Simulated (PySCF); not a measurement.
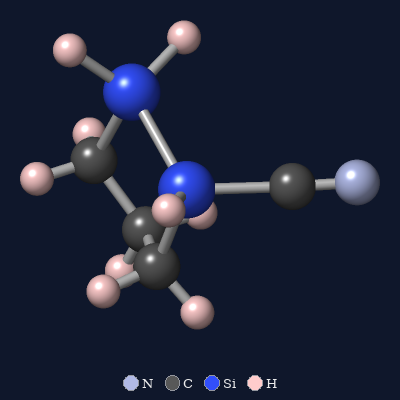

Geometry used (C₄H₉NSi₂, SMILES N#C[Si@@H]1CCC[SiH2]1).

Vertical TDDFT excitations, PBE0/def2-SVPD with PySCF 2.14.0, at a GFN2-xTB geometry (no frequency check), gas phase.

> Predict the low-lying singlet excitations and the spectrum.

The lowest singlet lies at 6.07 eV (204 nm, f = 0.009); the brightest of the first 6 is S3 at 6.87 eV (180 nm), f = 0.138, mainly HOMO → LUMO+2 (76 %). No singlet lies below 3.1 eV (beyond 400 nm), so at this level no vertical transition falls in the visible.


```csv
state,E (eV),λ (nm),f,main character
S1,6.07,204,0.009,HOMO → LUMO (86 %)
S2,6.38,194,0.099,HOMO → LUMO+1 (75 %)
S3,6.87,180,0.138,HOMO → LUMO+2 (76 %)
S4,7.04,176,0.029,HOMO−1 → LUMO+1 (56 %)
S5,7.23,171,0.004,HOMO−2 → LUMO (51 %)
S6,7.30,170,0.052,HOMO−1 → LUMO (43 %)
```

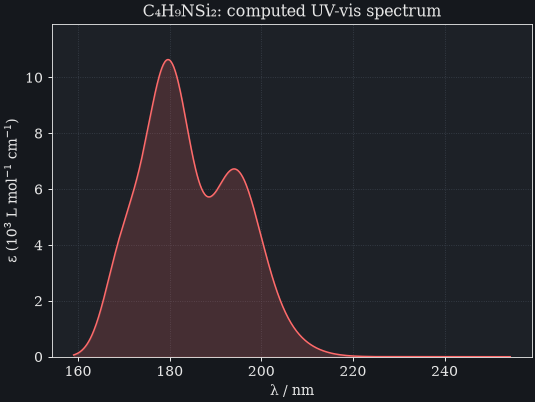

The lowest 6 singlet states are shown; each is broadened by a Gaussian of 1/e half-width 0.25 eV.

Caveats: the tight-binding geometry is rougher than a DFT one and adds to the error; one conformer of a flexible molecule; core orbitals are frozen in the response.

The TDDFT PBE0/def2-SVPD run behind this (16 atoms in its input) needed 42 s of wall time on one thread of Arm Neoverse V1, with a peak memory of 0.9 GiB. The host was shared with other jobs, which can slow a run.
